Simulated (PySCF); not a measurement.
```xyz
7
charge 0, multiplicity 1
Si   -1.0403    1.3164    0.1550
H    -2.1703    1.8213    0.9653
H     0.2390    1.2295    0.8926
N    -0.8246    2.3555   -1.1673
F    -1.4236   -0.1919   -0.2365
H     0.0141    2.3430   -1.7233
H    -1.6039    2.7411   -1.6740
```

What structure does this define?

Formula FH₄NSi. The point group is Cs. Coordination, clear cases only: 1 Si tetrahedral.

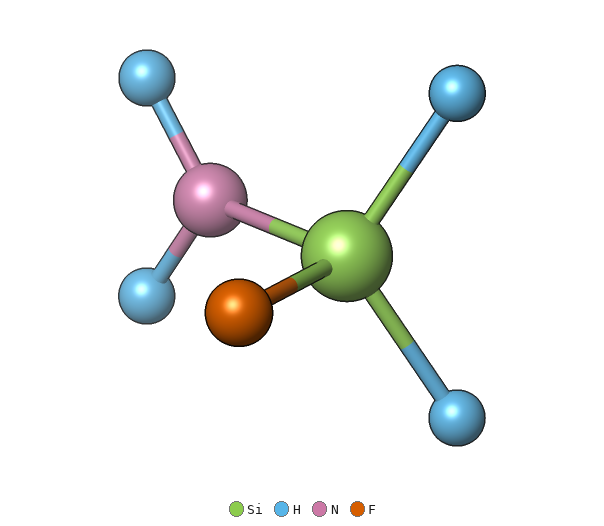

The picture comes from a calculation with PySCF.

Run time: the PBE0-D4/def2-TZVP vibrational analysis behind this (7 atoms in its input) took 37 s (wall time) on 4 threads of AMD EPYC 9R45. The host was shared, so the time is rough.
